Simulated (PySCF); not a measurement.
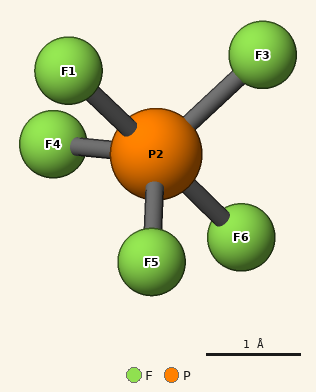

PF5, before the relaxation. The picture is a ball-and-stick view, seen from a free direction.

The start comes from GFN2-xTB. Its atoms were then displaced at random by about 0.01 Å.

Theory: PBE0-D3(BJ)/def2-SVP geometry optimisation, gas phase (PySCF).

```xyz
6

F     1.5996    0.1072   -0.1211
P    -0.0052   -0.0042   -0.0063
F    -0.1695    1.5232   -0.3006
F     0.1867   -0.4958    1.4615
F    -0.0051   -1.0323   -1.1894
F    -1.5823   -0.1282    0.1111
```

Predict the outcome.

F1 moves most after the best rigid fit: 0.028 Å. Largest moves by element: F 0.028 Å, P 0.009 Å. Near-neighbour distances that change, for instance: F1–P2 1.613 → 1.594 Å, P2–F6 1.586 → 1.594 Å, P2–F3 1.564 → 1.568 Å. The energy falls by 0.020 eV in 13 geometry steps.

History of the run:

```tsv
step	E − E(0), eV
0	0.0000
1	0.0611
2	0.0406
3	-0.0014
4	-0.0030
5	-0.0155
6	-0.0111
7	-0.0160
8	-0.0172
9	-0.0181
10	-0.0189
11	-0.0194
12	-0.0195
13	-0.0195
```

The structure at the end:

```xyz
6

F     1.5871    0.1271   -0.1355
P     0.0041   -0.0051   -0.0075
F    -0.1476    1.5275   -0.3037
F     0.1655   -0.5054    1.4703
F    -0.0059   -1.0373   -1.1884
F    -1.5791   -0.1369    0.1200
```

Run time: the PBE0-D3(BJ)/def2-SVP geometry optimisation behind this (6 atoms in its input) took 29 s of wall time on one thread of AMD EPYC 7B13, with a peak memory of 0.39 GiB. The host was shared with other jobs.
